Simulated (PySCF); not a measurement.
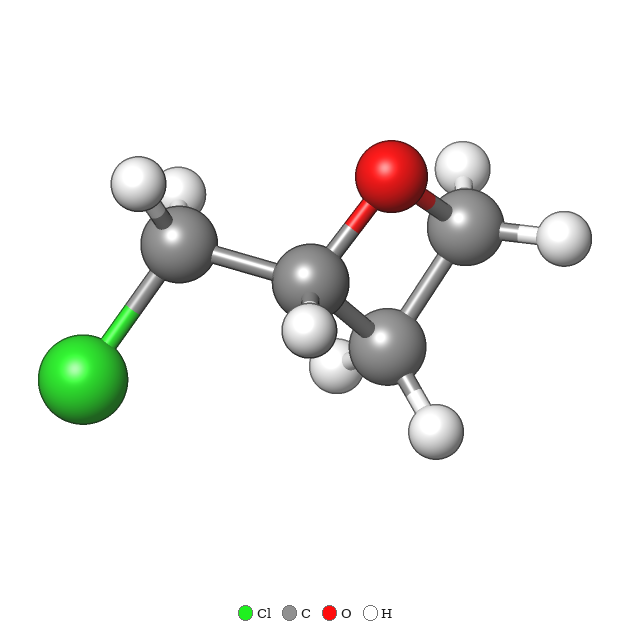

The computed structure is the end point of a PBE0-D3(BJ)/def2-SVP optimisation. No frequency run is at hand to confirm it as a minimum. Program: PySCF 2.14.0.

At this fixed geometry, give dipole (D), HOMO energy (eV), HOMO–LUMO gap (eV) at these levels: B3LYP/def2-SVPD; B3LYP/def2-SVPD in methanol (IEF-PCM); B3LYP/def2-SVPD in water (IEF-PCM); BHandHLYP/aug-pcX-1 (pcseg-1 on H) (def2-SVPD on Cl); PBE0/pcSseg-1 in methanol (IEF-PCM); PBE0/pcSseg-1 in water (IEF-PCM).

| level | dipole (D) | HOMO energy (eV) | HOMO–LUMO gap (eV) |
| --- | --- | --- | --- |
| B3LYP/def2-SVPD | 1.51 | −7.37 | 7.43 |
| B3LYP/def2-SVPD in methanol (IEF-PCM) | 1.91 | −7.27 | 7.35 |
| B3LYP/def2-SVPD in water (IEF-PCM) | 1.92 | −7.27 | 7.35 |
| BHandHLYP/aug-pcX-1 (pcseg-1 on H) (def2-SVPD on Cl) | 1.56 | −9.10 | 9.77 |
| PBE0/pcSseg-1 in methanol (IEF-PCM) | 1.92 | −7.42 | 8.23 |
| PBE0/pcSseg-1 in water (IEF-PCM) | 1.93 | −7.42 | 8.23 |

Cost: 6 timed runs behind this (inputs of 13 atoms) took 12 to 22 s of wall time each (median 18 s), on one thread of Intel Xeon Platinum 8488C. The hosts were shared, so the times are rough.
